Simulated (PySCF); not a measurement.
```xyz
5
charge 0, multiplicity 1
H     0.0116    0.7788   -0.0797
Si   -0.9078    1.0263    1.0595
H    -0.2081    1.8292    2.0943
H    -2.1008    1.7689    0.5801
H    -1.3333   -0.2708    1.6431
```

What structure does this define?

The molecule is SiH₄. The point group is Td. Coordination: 1 Si tetrahedral.

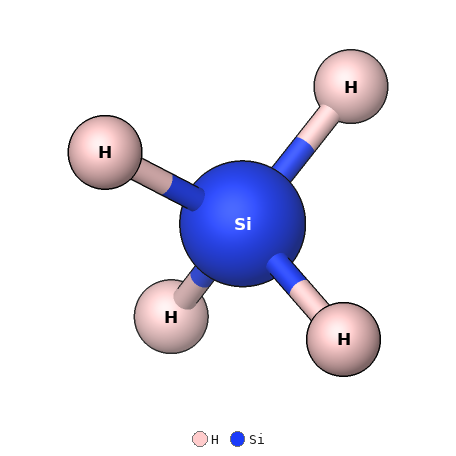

Source: calculation with PySCF.

Time and hardware: a run of the PBE0-D4/def2-TZVPP calculation behind this (5 atoms in its input) took 1.7 s on 4 threads of Arm Neoverse V2. The host was shared, so the time is rough.
